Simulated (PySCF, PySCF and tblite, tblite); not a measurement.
# C₆H₁₀Si: a path driven as rotation about a bond, and NMR exchange

Aim: the barrier and rate of rotation about a bond in C₆H₁₀Si (`C[SiH2]C1C=CC=C1`), and what it does to NMR lines.

Computed with tblite 0.8.0 (tight binding) and PySCF 2.14.0 (DFT, with response routines of our own); each step states its level. Atoms count from 0 throughout.

## 1. The molecule as given

17 atoms, charge 0, multiplicity 1; geometry from: force field or distance geometry start.

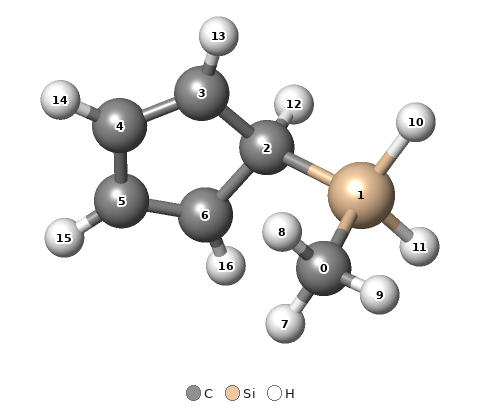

The starting geometry (carbon grey, silicon light orange, hydrogen white), atoms numbered.

## 2. GFN2-xTB relaxation, start minimum

The job: settings as JSON, then the geometry in Å.

```
{"job": {"xc": "GFN2-xTB", "basis": "xTB", "kind": "relax"}, "charge": 0, "multiplicity": 1}
C      2.098200    -0.536100     0.568600
Si     1.213300     1.092400     0.348900
C     -0.540900     0.873800    -0.259000
C     -1.438400     0.033600     0.613000
C     -1.950900    -0.993200    -0.078600
C     -1.486800    -0.917300    -1.446700
C     -0.677000     0.150800    -1.587100
H      2.152900    -1.073500    -0.373400
H      1.576200    -1.173500     1.293600
H      3.107600    -0.384300     0.934400
H      1.200300     1.808000     1.658100
H      1.977600     1.931200    -0.596500
H     -1.004800     1.874300    -0.352300
H     -1.639000     0.222100     1.662000
H     -2.627100    -1.741600     0.284200
H     -1.763800    -1.611100    -2.208900
H     -0.204500     0.456300    -2.503700
```

Started as:

```sh
OMP_NUM_THREADS=1 python ens_run.py task.json out
```

The driver reads the study from task.json and runs its stages one after another.

What it wrote:

```text
step      E/eV     max force
  0    -533.91952    1.961
  1    -533.98198    0.502
  2    -533.99057    0.384
  3    -533.99494    0.210
  4    -534.00132    0.246
  5    -534.00632    0.234
  6    -534.00949    0.169
  7    -534.01176    0.117
  8    -534.01355    0.137
  9    -534.01530    0.139
 10    -534.01715    0.151
 11    -534.01900    0.122
 12    -534.02068    0.107
 13    -534.02204    0.091
 14    -534.02320    0.081
 15    -534.02445    0.112
 16    -534.02588    0.118
 17    -534.02738    0.105
 18    -534.02876    0.082
 19    -534.03003    0.092
 20    -534.03143    0.132
 21    -534.03322    0.129
 22    -534.03549    0.113
 23    -534.03805    0.108
 24    -534.04045    0.119
 25    -534.04229    0.116
 26    -534.04347    0.078
 27    -534.04419    0.066
 28    -534.04488    0.088
 29    -534.04582    0.108
 30    -534.04694    0.103
 31    -534.04795    0.078
 32    -534.04873    0.065
 33    -534.04942    0.083
 34    -534.05020    0.089
 35    -534.05113    0.089
 36    -534.05221    0.099
 37    -534.05359    0.109
 38    -534.05552    0.154
 39    -534.05783    0.164
 40    -534.05964    0.097
 41    -534.06052    0.048
 42    -534.06093    0.061
 43    -534.06133    0.074
 44    -534.06181    0.071
 45    -534.06230    0.034
 46    -534.06247    0.030
 47    -534.06261    0.028
 48    -534.06272    0.021
 49    -534.06277    0.013
 50    -534.06280    0.012
 51    -534.06282    0.009
 52    -534.06283    0.006
 53    -534.06284    0.005
 54    -534.06284    0.004
 55    -534.06284    0.003
 56    -534.06284    0.004
 57    -534.06284    0.003
 58    -534.06285    0.002
```

Hardware: 1 thread of Intel Xeon at 2.80GHz, shared host.

Relaxing gained 0.143 eV and moved the atoms by 0.24 Å on average (rms).

## 3. Relaxed scan, rotation

The job: settings as JSON, then the geometry in Å.

```
{"job": {"xc": "GFN2-xTB", "basis": "xTB", "coordinate": [["t", [0, 1, 2, 3], 0.1111111111111111], ["t", [0, 1, 2, 6], 0.1111111111111111], ["t", [0, 1, 2, 12], 0.1111111111111111], ["t", [10, 1, 2, 3], 0.1111111111111111], ["t", [10, 1, 2, 6], 0.1111111111111111], ["t", [10, 1, 2, 12], 0.1111111111111111], ["t", [11, 1, 2, 3], 0.1111111111111111], ["t", [11, 1, 2, 6], 0.1111111111111111], ["t", [11, 1, 2, 12], 0.1111111111111111]], "kind": "drive"}, "charge": 0, "multiplicity": 1}
C      1.886772    -0.640311     0.493988
Si     1.159242     1.101143     0.339231
C     -0.661886     1.006508    -0.292895
C     -1.419431     0.131456     0.624266
C     -1.715891    -1.021402    -0.006091
C     -1.249035    -0.947478    -1.361996
C     -0.666998     0.250756    -1.561584
H      1.885687    -1.154093    -0.463098
H      1.313719    -1.246255     1.190027
H      2.911590    -0.603456     0.850356
H      1.144935     1.783283     1.640524
H      1.924029     1.907723    -0.621705
H     -1.030417     2.026986    -0.363955
H     -1.651248     0.397450     1.639665
H     -2.231624    -1.869265     0.410267
H     -1.371479    -1.733132    -2.087239
H     -0.234962     0.622113    -2.473152
```

What it wrote:

```text
point  coordinate     E/eV
  0    -34.700     -534.04806
  1    -49.600     -534.01563
  2    -64.800     -533.98502
  3    -79.900     -533.96847
  4    -95.200     -533.97830
  5   -110.300     -534.00579
  6   -125.200     -534.03594
  7   -140.000     -534.05100
```

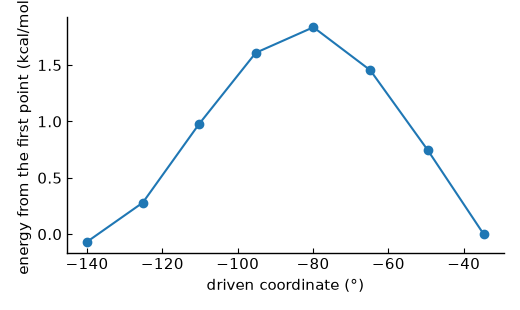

Energy along the scan.

## 4. Nudged elastic band, leg 1

The job, as its differences from that of step 3:

```diff
@@ -1,2 +1,2 @@
-{"job": {"xc": "GFN2-xTB", "basis": "xTB", "coordinate": [["t", [0, 1, 2, 3], 0.1111111111111111], ["t", [0, 1, 2, 6], 0.1111111111111111], ["t", [0, 1, 2, 12], 0.1111111111111111], ["t", [10, 1, 2, 3], 0.1111111111111111], ["t", [10, 1, 2, 6], 0.1111111111111111], ["t", [10, 1, 2, 12], 0.1111111111111111], ["t", [11, 1, 2, 3], 0.1111111111111111], ["t", [11, 1, 2, 6], 0.1111111111111111], ["t", [11, 1, 2, 12], 0.1111111111111111]], "kind": "drive"}, "charge": 0, "multiplicity": 1}
+{"job": {"xc": "GFN2-xTB", "basis": "xTB", "kind": "neb"}, "charge": 0, "multiplicity": 1}
 C      1.886772    -0.640311     0.493988
```

What it wrote:

```text
image   E - E0 / eV
  0       0.0000
  1       0.0339
  2       0.0802
  3       0.0941
  4       0.0750
  5       0.0299
  6       0.0095
```

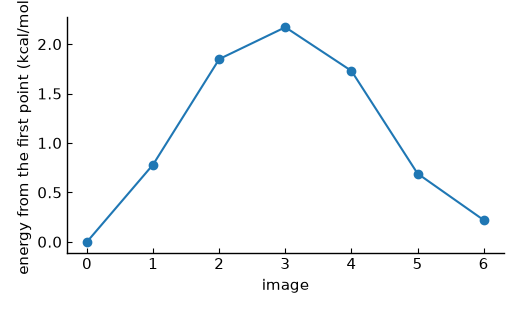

Energy along the band.

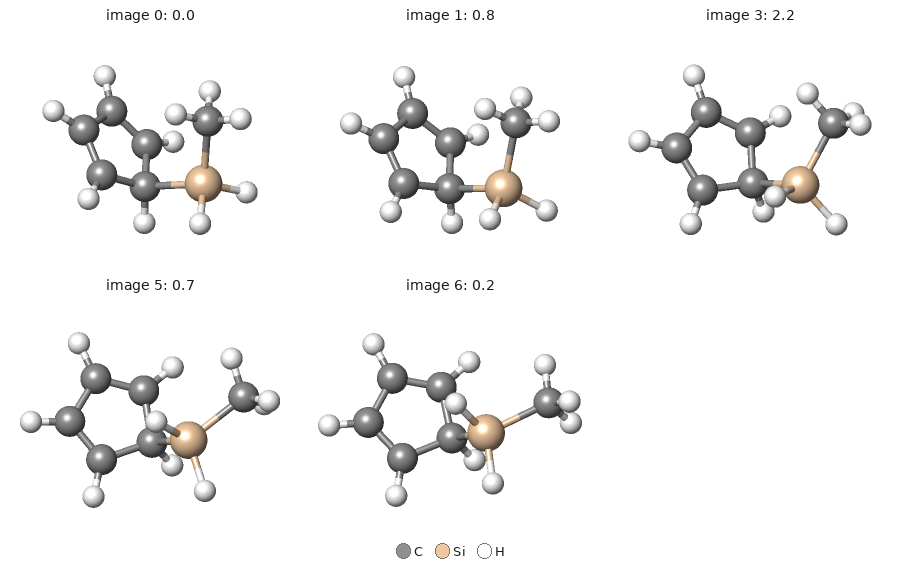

Images along the band, with energies in kcal/mol.

## 5. Saddle search, leg 1

The job: settings as JSON, then the geometry in Å.

```
{"job": {"xc": "GFN2-xTB", "basis": "xTB", "kind": "saddle"}, "charge": 0, "multiplicity": 1}
C      1.905851    -0.458822     1.270244
Si     1.279223     0.940472     0.154539
C     -0.648180     0.864953    -0.041001
C     -1.187437    -0.332622     0.641735
C     -1.644875    -1.203234    -0.274839
C     -1.509294    -0.620420    -1.583814
C     -0.972519     0.606157    -1.463060
H      1.665162    -1.432481     0.851970
H      1.467826    -0.410451     2.263166
H      2.984480    -0.402895     1.383999
H      1.613368     2.245171     0.746616
H      1.912212     0.833040    -1.164242
H     -1.051240     1.802355     0.338322
H     -1.175377    -0.458550     1.709664
H     -2.063396    -2.176803    -0.088487
H     -1.816008    -1.103453    -2.494872
H     -0.759798     1.307582    -2.249942
```

What it wrote:

```text
step      E/eV     max force
  0    -533.96871   0.0311
  1    -533.96982   0.0664
  2    -533.96960   0.0200
  3    -533.96992   0.0457
  4    -533.96983   0.0182
  5    -533.96999   0.0158
  6    -533.97000   0.0000
lowest wavenumbers (cm-1): -61.6 102.6 152.8 166.6 215.4 424.5
```

Point group C1; 1 imaginary mode, 62i cm⁻¹, carried by C0, Si1. Steps downhill from it reached both ends.

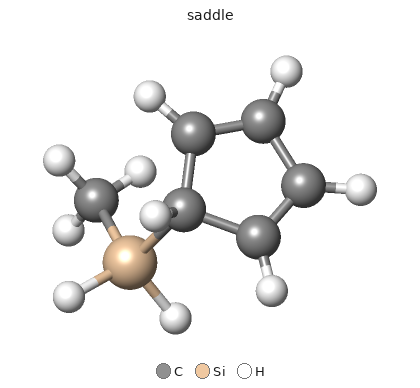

The saddle point.

## 6. Shieldings, start: PBE0/pcSseg-1

The job: settings as JSON, then the geometry in Å.

```
{"job": {"kind": "nmr", "xc": "PBE0", "basis": "pcSseg-1", "pop": false}, "charge": 0, "multiplicity": 1}
C      1.886772    -0.640311     0.493988
Si     1.159242     1.101143     0.339231
C     -0.661886     1.006508    -0.292895
C     -1.419431     0.131456     0.624266
C     -1.715891    -1.021402    -0.006091
C     -1.249035    -0.947478    -1.361996
C     -0.666998     0.250756    -1.561584
H      1.885687    -1.154093    -0.463098
H      1.313719    -1.246255     1.190027
H      2.911590    -0.603456     0.850356
H      1.144935     1.783283     1.640524
H      1.924029     1.907723    -0.621705
H     -1.030417     2.026986    -0.363955
H     -1.651248     0.397450     1.639665
H     -2.231624    -1.869265     0.410267
H     -1.371479    -1.733132    -2.087239
H     -0.234962     0.622113    -2.473152
```

What it wrote:

```text
coarse grid: 14344 points
cycle   1  E = -523.5735247961  dE =  8.997e-01  |g| = 4.772e-01  |ddm| = 3.708e+00
cycle   2  E = -523.5495575044  dE =  2.397e-02  |g| = 5.686e-01  |ddm| = 1.001e+00
cycle   3  E = -523.6342957729  dE = -8.474e-02  |g| = 4.259e-02  |ddm| = 6.067e-01
cycle   4  E = -523.6344739013  dE = -1.781e-04  |g| = 3.460e-02  |ddm| = 7.928e-02
cycle   5  E = -523.6347787371  dE = -3.048e-04  |g| = 8.071e-03  |ddm| = 3.834e-02
cycle   6  E = -523.6347943586  dE = -1.562e-05  |g| = 1.664e-03  |ddm| = 8.550e-03
cycle   7  E = -523.6347950607  dE = -7.021e-07  |g| = 2.624e-04  |ddm| = 1.614e-03
final grid: 132896 points
cycle   8  E = -523.6757078947  dE = -3.090e-05  |g| = 7.925e-03  |ddm| = 3.576e-02
cycle   9  E = -523.6757006455  dE =  7.249e-06  |g| = 9.614e-03  |ddm| = 1.632e-02
cycle  10  E = -523.6757244779  dE = -2.383e-05  |g| = 3.279e-04  |ddm| = 9.040e-03
cycle  11  E = -523.6757244990  dE = -2.104e-08  |g| = 9.076e-05  |ddm| = 4.922e-04
cycle  12  E = -523.6757245005  dE = -1.490e-09  |g| = 5.140e-05  |ddm| = 1.596e-04
cycle  13  E = -523.6757245011  dE = -6.595e-10  |g| = 1.532e-05  |ddm| = 5.588e-05
converged SCF energy = -523.6757245011

GIAO shielding tensors (ppm)
atom      isotropic    diamagn.    paramagn.     s11        s22        s33       span
  0 C      201.195     253.057     -51.862    197.912    199.197    206.476      8.564
  1 Si     395.307     879.916    -484.608    357.439    407.240    421.243     63.803
  2 C      136.370     254.230    -117.860    114.008    142.531    152.571     38.562
  3 C       45.413     255.284    -209.871    -55.600     34.111    157.728    213.329
  4 C       49.055     252.812    -203.757    -49.655     44.868    151.952    201.606
  5 C       49.063     252.988    -203.925    -49.635     44.869    151.955    201.590
  6 C       45.420     255.741    -210.320    -55.574     34.105    157.731    213.305
  7 H       32.107      31.431       0.676     25.952     32.223     38.144     12.192
  8 H       32.107      31.664       0.442     25.947     32.238     38.135     12.188
  9 H       32.301      28.694       3.607     27.146     28.298     41.459     14.314
 10 H       27.273      29.624      -2.351     23.986     24.900     32.932      8.946
 11 H       27.272      29.582      -2.310     23.987     24.898     32.931      8.943
 12 H       27.977      30.537      -2.559     23.832     25.342     34.758     10.926
 13 H       25.015      32.659      -7.644     23.613     24.467     26.965      3.352
 14 H       24.755      31.383      -6.627     23.246     23.738     27.282      4.036
 15 H       24.756      31.244      -6.489     23.246     23.738     27.283      4.036
 16 H       25.016      32.492      -7.476     23.613     24.467     26.968      3.355
```

It took 23 s on 1 thread of Intel Xeon at 2.80GHz, shared host; peak memory 0.82 GiB.

In short: HOMO -6.38 eV, LUMO -0.46 eV; dipole 0.48 D.

(Part 1 of 2 ends here.)
